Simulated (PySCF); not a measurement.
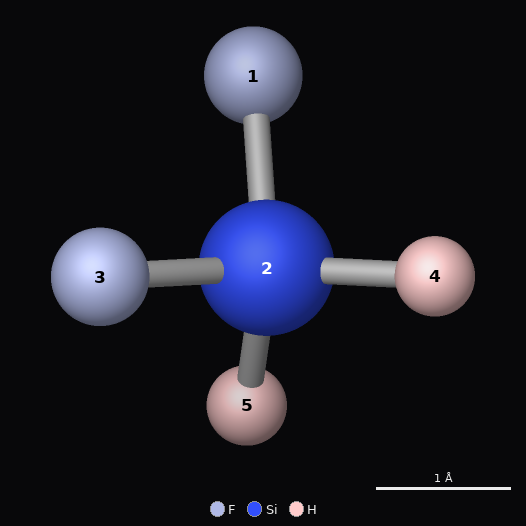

Geometry: a frame of a GFN2-xTB molecular-dynamics simulation, not a minimum.

Give the bond lengths.

| bond | length (Å) | order |
| --- | --- | --- |
| F1–Si2 | 1.571 | single |
| Si2–F3 | 1.624 | single |
| Si2–H4 | 1.406 | single |
| Si2–H5 | 1.449 | single |

Time and hardware: the PBE0/pcSseg-1 NMR shielding run behind this (5 atoms in its input) took 1.7 s on one thread of AMD EPYC 7R43, with a peak memory of 0.37 GiB. The host was shared with other jobs.
